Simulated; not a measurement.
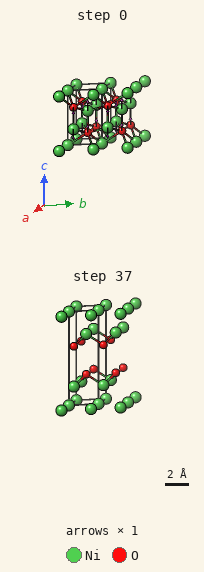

The structure of crystalline Ni$_{3}$O$_{2}$ (built on the A-type sesquioxide_164 type) (coarse preliminary run) before (top) and after (bottom) a relaxation, at one scale. The purple arrows give the displacements (the part carried along by the change of the cell is left out), at their true length.

The picture is a ball-and-stick view of the cell of the calculation, repeated 2 × 2 × 1 with one cell outlined, seen slightly off an axis.

Case: anti-A-type sesquioxide type (P-3m1, No. 164).

Computed with an electronic-structure code, DFT PBE, scalar-relativistic, plane waves, PAW.

Input
```yaml
crystal:
  lattice:
    - [3.1790883793, 0.0, 0.0]
    - [-1.5895441897, 2.7531712973, 0.0]
    - [0.0, 0.0, 4.9461451181]
  atoms:
    - { symbol: Ni, position: [0.0, 0.0, 0.0], spin: 1.21 }
    - { symbol: Ni, position: [0.3333333333, 0.6666666667, 0.645], spin: 1.17 }
    - { symbol: Ni, position: [0.6666666667, 0.3333333333, 0.355], spin: 1.17 }
    - { symbol: O, position: [0.3333333333, 0.6666666667, 0.245], spin: 0.34 }
    - { symbol: O, position: [0.6666666667, 0.3333333333, 0.755], spin: 0.34 }
basis:
  ecutwfc: 420
kpoints:
  mp_grid: { grid: [6, 6, 4] }
hamiltonian:
  xc: pbe
scf:
  occupations: { method: gaussian, width: 0.1 }
  lower_state_search: "off"
output:
  forces: true
  stress: true
  eigenvalues: true
  populations: true
magnetization:
  spin_polarized: true
relax:
  adjacent_minimum: "off"
  f_tol: 0.04
  max_steps: 70
  cell: { stress_tol: 0.4 }
```

Run as
```bash
dft run input.yaml --threads 1 --pin off --max-ram 2560MiB --backend cpu --events-out ev --progress --plain --runs-dir out
```

Q: Summarise the run.

A: The run was cut off at its time limit before the relaxation converged, so the last structure is only a point on the way. After 33 accepted moves (37 points after the start) the energy has fallen by 535 meV per atom. Largest force component: 1.7 eV/Å at the start, 0.038 eV/Å at the end. The pressure goes from 45.38 to 0.21 GPa. At 4 points the geometry stayed and the basis and grid were re-selected for the new cell (energy shift of 37.8 meV per atom at most each time). The largest moves relative to the cell, 1.05 Å, are those of Ni2 and Ni3. Ni2 goes along +c. By element the largest moves are Ni 1.05 Å, O 0.80 Å. The volume changes by +28.1 %, with a = b 3.179 → 2.745 Å (−13.6 %), c 4.946 → 8.500 Å (+71.8 %). Some distances before and after: Ni2–Ni3 2.329 → 4.839 Å, Ni2–O4 1.978 → 3.652 Å, Ni1–O4 2.199 → 3.291 Å, Ni2–O5 1.914 → 1.833 Å. Bonds break: Ni1–O4 (2.20 → 3.29 Å), Ni1–O5 (2.20 → 3.29 Å), Ni2–O4 (1.98 → 3.65 Å), Ni3–O5 (1.98 → 3.65 Å). Among the angles between lasting bonds that change: O4–Ni3–O4 112.3° → 97.0°, Ni3–O4–Ni3 112.3° → 97.0°. The space group stays P-3m1 (No. 164). The program noted that the starting moments weren't kept.

Cost: the PBE cell relaxation behind this (5 atoms in its input) was stopped at its time limit after 11 min of wall time on one thread of Intel Xeon Platinum 8259CL (Skylake/Cascade Lake), with a peak memory of 0.46 GiB. The host was shared, and the program was a development build.
